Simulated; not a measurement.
# Thickness series of a NbN/SiC/Mo junction, part 3 of 7

How fast does the current through NbN/SiC/Mo fall with each added layer? The lower electrode is NbN rock salt(001), the upper one Mo bcc(001); the barrier is SiC zinc blende(001) (Si and Si faces). In the first transport cell, after relaxation, the nearest pair of electrode and barrier is Nb–Si at 2.75 Å, at a slant, at the lower face and Mo–Si at 2.65 Å, at a slant, at the upper one. All share a net of side 3.111 Å, which strains the lower electrode by -0.5 %, the upper one by -1.2 % and the barrier by +0.4 %, against typed lattice constants near PBE's. The first steps treat the bulk electrodes alone.

PBE DFT, plane waves, PAW files (the session's first sound run).

So far. Step 4 (Relaxation): The largest force component on a free atom ends at 0.028 eV/Å. At one or more of this run's solves the program warned of density in the dipole ramp over its bound, where dipole, forces and levels can be off.

### 5. The open system: T(E)

This step: PBE DFT, plane waves, PAW files; ballistic transmission by layer matching between semi-infinite leads.

System of this step: NbN/SiC/Mo. The cell holds 44 atoms: 12 N, 12 Nb, 5 Si, 4 C and 11 Mo. Cell: a = 3.111 Å, b = 3.111 Å, c = 66.954 Å, α = 90.0°, β = 90.0°, γ = 90.0°. Regions: left electrode, 24 atoms (12 N and 12 Nb); barrier, 9 atoms (5 Si and 4 C); right electrode, 11 atoms (11 Mo). Vacuum lies along c.

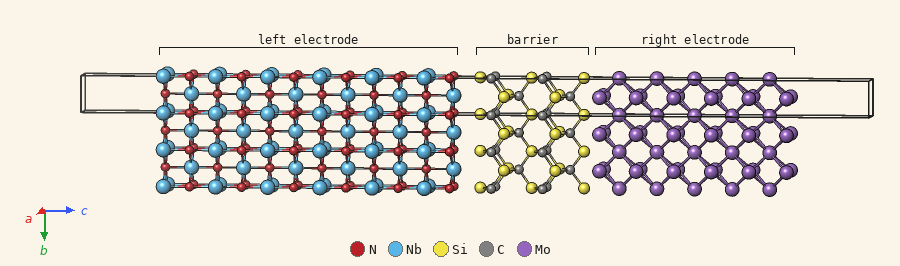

The cell of this step (nitrogen red, niobium blue, silicon yellow, carbon grey, molybdenum purple). 1×3×1 cells are drawn. Some periodic images of atoms are drawn too.

The relaxed core is set between ideal electrode layers (this cell holds 9 atomic planes between the electrodes; where that differs from the relaxed slab, whole periods were copied in or cut out without a new relaxation), which the solver continues as semi-infinite leads. A wide energy window on a coarse mesh (12×12) shows where the Fermi level lies against the barrier's bands; the projected density of states shows how far the metals' states reach in.

Input file input.yaml:

```yaml
crystal:
  lattice:
    - [3.111, 0.0, 0.0]
    - [0.0, 3.111, 0.0]
    - [0.0, 0.0, 66.9540478883]
  atoms:
    - { symbol: "N", position: [0.5, 0.5, 0.1045493173] }
    - { symbol: Nb, position: [0.0, 0.0, 0.1045493173] }
    - { symbol: "N", position: [0.0, 0.0, 0.1376557482] }
    - { symbol: Nb, position: [0.5, 0.5, 0.1376557482] }
    - { symbol: "N", position: [0.5, 0.5, 0.170762179] }
    - { symbol: Nb, position: [0.0, 0.0, 0.170762179] }
    - { symbol: "N", position: [0.0, 0.0, 0.2038686099] }
    - { symbol: Nb, position: [0.5, 0.5, 0.2038686099] }
    - { symbol: "N", position: [0.5, 0.5, 0.2369750408] }
    - { symbol: Nb, position: [0.0, 0.0, 0.2369750408] }
    - { symbol: "N", position: [0.0, 0.0, 0.2700814716] }
    - { symbol: Nb, position: [0.5, 0.5, 0.2700814716] }
    - { symbol: "N", position: [0.5, 0.5, 0.3031879025] }
    - { symbol: Nb, position: [0.0, 0.0, 0.3031879025] }
    - { symbol: "N", position: [0.0, 0.0, 0.3362943333] }
    - { symbol: Nb, position: [0.5, 0.5, 0.3362943333] }
    - { symbol: "N", position: [0.5, 0.5, 0.3694007642] }
    - { symbol: Nb, position: [0.0, 0.0, 0.3694007642] }
    - { symbol: "N", position: [0.0, 0.0, 0.402507195] }
    - { symbol: Nb, position: [0.5, 0.5, 0.402507195] }
    - { symbol: "N", position: [0.5, 0.5, 0.4356136259] }
    - { symbol: Nb, position: [0.0, 0.0, 0.4356136259] }
    - { symbol: "N", position: [0.0, 0.0, 0.4678511932] }
    - { symbol: Nb, position: [0.5, 0.5, 0.4705337065] }
    - { symbol: Si, position: [0.5, 0.0, 0.5043326737] }
    - { symbol: C, position: [0.0, 0.0, 0.5206654066] }
    - { symbol: Si, position: [0.0, 0.5, 0.5368742417] }
    - { symbol: C, position: [0.5, 0.5, 0.5532033519] }
    - { symbol: Si, position: [0.5, 0.0, 0.5694781655] }
    - { symbol: C, position: [0.0, 0.0, 0.5858038899] }
    - { symbol: Si, position: [0.0, 0.5, 0.6020122962] }
    - { symbol: C, position: [0.5, 0.5, 0.6183518689] }
    - { symbol: Si, position: [0.5, 0.0, 0.6359312514] }
    - { symbol: Mo, position: [0.0, 0.5, 0.6580654328] }
    - { symbol: Mo, position: [0.5, 0.0, 0.6806736782] }
    - { symbol: Mo, position: [0.0, 0.5, 0.7045377898] }
    - { symbol: Mo, position: [0.5, 0.0, 0.7284019014] }
    - { symbol: Mo, position: [0.0, 0.5, 0.752266013] }
    - { symbol: Mo, position: [0.5, 0.0, 0.7761301246] }
    - { symbol: Mo, position: [0.0, 0.5, 0.7999942362] }
    - { symbol: Mo, position: [0.5, 0.0, 0.8238583478] }
    - { symbol: Mo, position: [0.0, 0.5, 0.8477224594] }
    - { symbol: Mo, position: [0.5, 0.0, 0.871586571] }
    - { symbol: Mo, position: [0.0, 0.5, 0.8954506827] }
kpoints:
  mp_grid: { grid: [10, 10, 1] }
scf:
  occupations: { method: fermi_dirac, width: 0.1 }
  max_iter: 150
hamiltonian:
  xc: pbe
output:
  transmission:
    kmesh: [12, 12]
    e_range: [-2, 3]
    de: 0.1
    leads: [[10, 12], [38, 39]]
  dos: { projected: true, e_range: [-6, 5], de: 0.05 }
  write_potential: true
  write_density: true
  volumetric_format: npy
  elf: true
```

Run with:

```bash
dft run input.yaml --threads 4 --pin off --max-ram 12288MiB --backend cpu --events-out ev --progress --plain --runs-dir out
```

Numbers of over 12 decimals in the logs are rounded to 6 here.

Output:

```text
[...]
Crystal: 44 atoms, lattice volume = 648.003 Å³
Basis set: ecut = 420 eV, 12775 PW (Γ)
Bands: 247, of which v1, the nominal top of the filled ones, is band 203 counted from 1 (202 counted from 0)
Symmetry: 4 space group operations
[...]
k-points: 36 of 100
[...]
SCF iter   1: F=—  HF=-117954.896422 eV  |F-HF|=—  |Δ(HF+E_count)|=         —  Δρ=1.01e-2  dr2=4.19e1  ethr=1.77e-3  ⟨swp⟩=8.4  Hψ=40155  notcnv=0
[...]
SCF iter  10: F=-117954.624104 eV  HF=-117954.624104 eV  |F-HF|=4.87e-8  |Δ(HF+E_count)|=   4.58e-8  Δρ=1.41e-6  dr2=7.96e-8  ethr=2.46e-11  ⟨swp⟩=8.2  Hψ=26172  notcnv=0
SCF 1 converged in 10 iterations: F = -117954.624104 eV  dr2 = 7.96e-8
[...]
transmission: 368 of 3675 steps passed
transmission: 735 of 3675 steps passed
[...]
transmission: 3675 of 3675 steps passed
WARN: The output density's exchange-correlation potential varies sharply where the density is thin. Do not read a vacuum level from v_tot or v_xc, or from such a field of the output density. On a cell that repeats whose density bears no net charge and no dipole along the vacuum's axis use v_es (v_loc + v_h of the components); under efield.dipole_correction with no amplitude use v_es + v_field, which holds any externa [...]
SCF converged after 10 iterations
Free energy (F): -117954.624104 eV
[...]
Internal energy: -117953.917318 eV  (E = F + TS)
E sigma→0 (E₀):  -117954.270711 eV
Entropy (-TS):   -0.706786 eV (-16.063 meV/atom)
Fermi energy:    14.585344 eV
[...]
--- Band table (eV; the first three rows and the last of 36) ---
  k-point 0: bands = [... 199 lower, 13.5059, 13.6596, 13.6856, 13.8187, 13.8408, 13.9129, 13.9177, 13.9953, ... 40 higher]
  k-point 1: bands = [... 199 lower, 13.4362, 13.5177, 13.7940, 13.8137, 13.8531, 13.8826, 13.9131, 14.2315, ... 40 higher]
  k-point 2: bands = [... 199 lower, 13.6238, 13.7088, 13.7708, 13.8069, 13.8822, 13.9170, 14.0061, 14.2106, ... 40 higher]
  k-point 35: bands = [... 199 lower, 14.5107, 14.7717, 15.1119, 15.1726, 15.2330, 15.4777, 15.6258, 15.8097, ... 40 higher]
--- Transmission ---
  basis      : 89 plane waves across, 75 finite elements along
  points     : 49, standing for a mesh of 12 x 12
  energies   : 51 from -2.000000 to 3.000000 eV about the Fermi level, 0.100000 eV apart; the leads are filled to 0.000000 eV, and channels, transmission and decay are at 0.000000 eV
  crystal 0  : N1Nb1, at the sites [10, 12], period 2.2166 Å, over 24.38 Å; its Hamiltonian steps by up to 5.5 meV
    offset         : up to 0.0000 Å between an atom of the period and one for which it stands
    channels       : 1.930556e0 a spin
    conductance    : none, the energies end too early or step too widely for 300 K: set another output.transmission.e_range or a lower de, or, where they end at an eighth of basis.ecutwfc, a higher one
    slowest decay  : 0.0217 /Å at (0.5000, 0.3333)
  crystal 1  : Mo1, at the sites [38, 39], period 1.5978 Å, over 15.98 Å; its Hamiltonian steps by up to 24.7 meV
[...]
channels       : 1.458333e0 a spin
[...]
slowest decay  : 0.0302 /Å at (0.2500, 0.1667)
  junction   : crystal 0 to crystal 1, 18.49 to 51.86 Å
    transmission   : 2.492850e-3 a spin
[...]
```

It took 13 min on 4 threads of Arm Neoverse V1, shared host; peak memory 7.5 GiB; 50 min of CPU time.

The column dr2 measures how far the density is from self-consistency, as an energy; F and HF (Harris–Foulkes) agree once it is small.

Numbers from this step:

```
free energy                                         : -117954.6241 eV
Fermi energy                                        : 14.59 eV
level to which the leads are filled                 : 0 eV from the Fermi level
transmission at the Fermi level (a spin, zone mean) : 0.002493
channels of the lower lead                          : 1.931
channels of the upper lead                          : 1.458
potential step in the lower lead                    : 5.5 meV
potential step in the upper lead                    : 24.7 meV
```

One spin. Transmission, zone mean against energy, zero at the Fermi level:

| energy (eV) | transmission, zone mean |
| --- | --- |
| -2.00 | 0.0551 |
| -1.90 | 0.0756 |
| -1.70 | 0.0865 |
| -1.60 | 0.0509 |
| -1.20 | 0.00784 |
| -0.80 | 0.00291 |
| -0.50 | 0.00246 |
| -0.10 | 0.00256 |
| 0.00 | 0.00249 |
| 0.30 | 0.00457 |
| 0.70 | 0.00737 |
| 1.10 | 0.00637 |
| 1.50 | 0.0170 |
| 1.80 | 0.0567 |
| 2.20 | 0.0209 |
| 2.60 | 0.0960 |
| 3.00 | 0.196 |

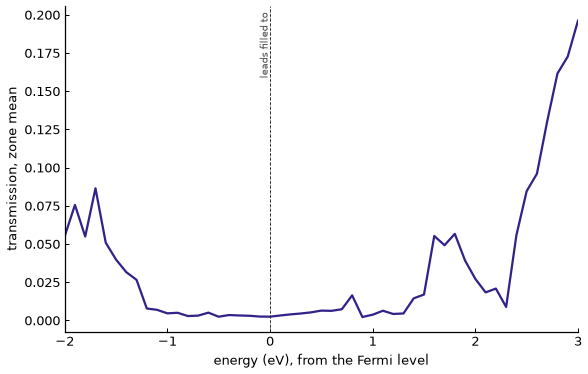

Transmission, zone mean against energy.

One spin. Open channels, zone mean against energy, zero at the Fermi level:

| energy (eV) | lower lead | upper lead |
| --- | --- | --- |
| -2.00 | 0.986 | 2.19 |
| -1.70 | 1.06 | 3.02 |
| -1.40 | 1.31 | 2.26 |
| -1.10 | 1.36 | 1.93 |
| -0.80 | 1.56 | 1.65 |
| -0.50 | 1.53 | 1.46 |
| -0.20 | 1.75 | 1.71 |
| 0.00 | 1.93 | 1.46 |
| 0.10 | 1.96 | 1.49 |
| 0.40 | 2.21 | 2.15 |
| 0.60 | 2.12 | 2.51 |
| 0.90 | 2.68 | 2.38 |
| 1.20 | 2.60 | 2.51 |
| 1.50 | 2.85 | 2.40 |
| 1.80 | 2.52 | 2.01 |
| 2.10 | 1.80 | 2.43 |
| 2.40 | 1.63 | 2.69 |
| 2.70 | 1.41 | 2.22 |
| 3.00 | 1.49 | 2.31 |

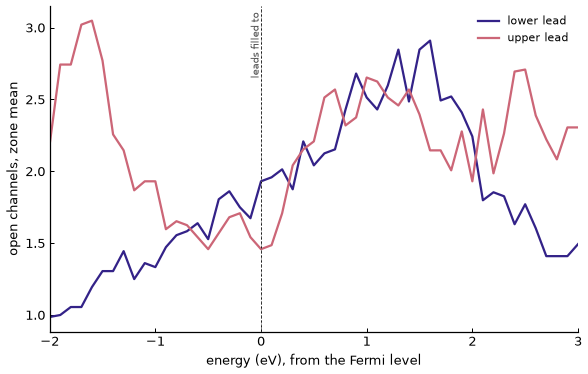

Open channels, zone mean, plotted against energy.

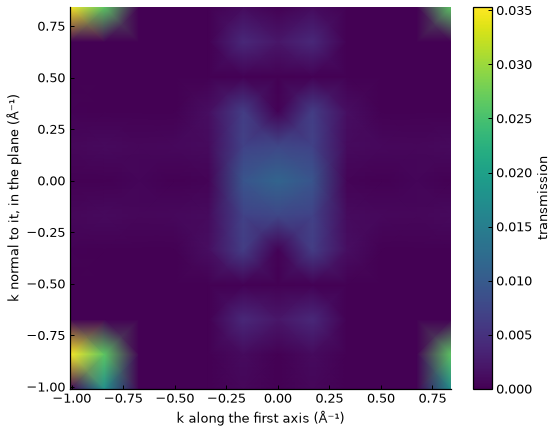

Transmission over k1 and k2. At 0.0000 eV from the Fermi level.

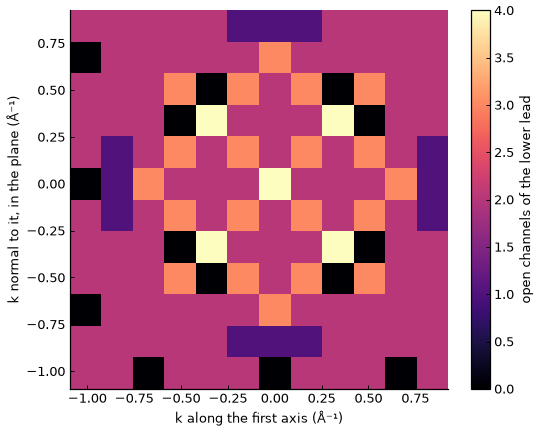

Open channels of the lower lead over k1 and k2. At 0.0000 eV from the Fermi level.

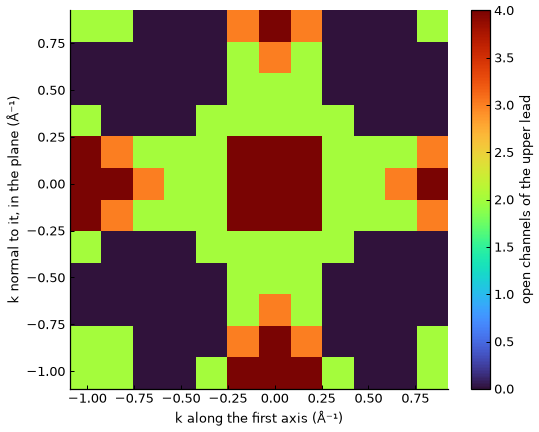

Open channels of the upper lead over k1 and k2. At 0.0000 eV from the Fermi level.

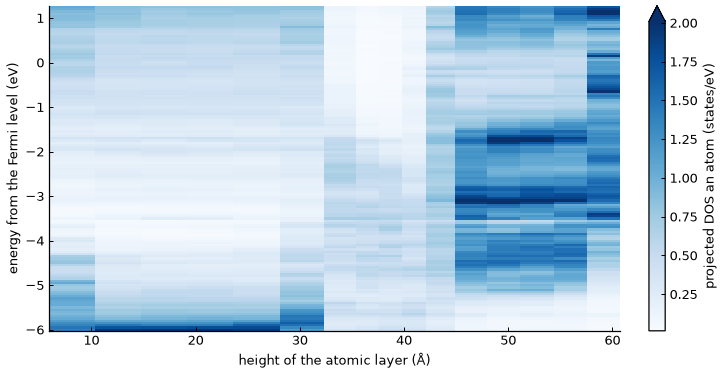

Projected DOS an atom over height of the atomic layer and energy from the Fermi level. Layers: NbN NbN NbN NbN NbN NbN NbN NbN NbN NbN NbN NbN Si C Si C Si C Si C Si Mo Mo Mo Mo Mo Mo Mo Mo Mo Mo Mo; projections on atoms miss part of the total, and the computed bands can run out at the top of the range; a column is the mean of 2 neighbouring layers, the last of those left over.

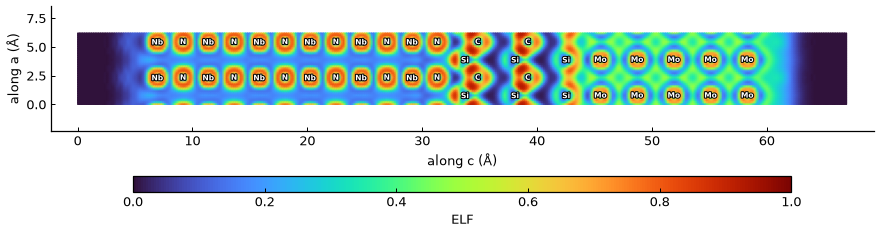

ELF in the ca plane at fractional y = 0.000, with atoms of Nb and N and Si and C and Mo within 0.2 Å of it. It is the smooth field of the valence electrons, not physical close to the nuclei. The map starts off the cell's origin, so that atoms lie inside it.

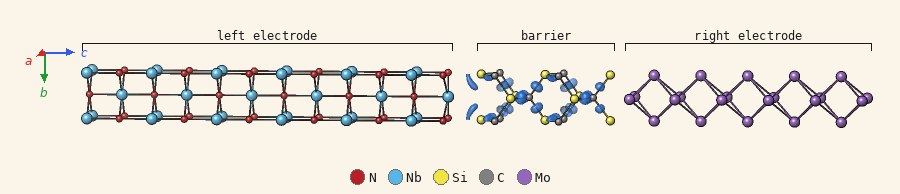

Surface of ELF = 0.85.

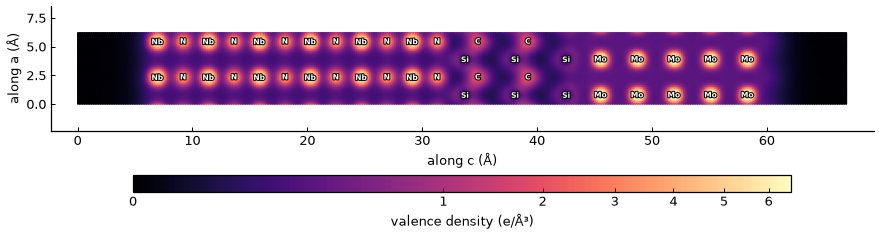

Valence density in the ca plane at fractional y = 0.000, with atoms of Nb and N and Si and C and Mo within 0.2 Å of it. It is the smooth field of the valence electrons, not physical close to the nuclei. The map starts off the cell's origin, so that atoms lie inside it. The colour scale is stretched toward low values.

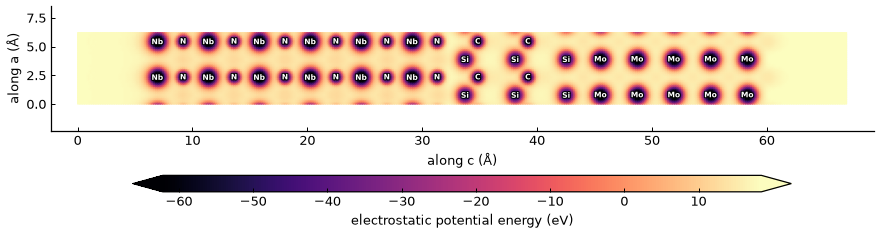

Electrostatic potential energy in the ca plane at fractional y = 0.000, with atoms of Nb and N and Si and C and Mo within 0.2 Å of it. With pseudopotentials it is smooth inside the atoms' cores, unlike the true potential. The map starts off the cell's origin, so that atoms lie inside it.

At the Fermi level the transmission is 0.0025, as a zone mean for one spin on this coarse mesh. At the Fermi level the layers of this cell's barrier hold from 0.012 to 0.17 states an eV and atom. In the worse lead the potential repeats within 24.7 meV, which the program lets pass.

(Continued in part 4 of 7.)

[Logs are printed without paths, hosts, clocks, repeated set-up lines and the standing remarks that a program may print on its own settings, such as how far it seeks lower states.]

[Hosts, paths, dates, database ids (printed as entryN), source tags and the programs' standing remarks are cut or masked in the printed files.]
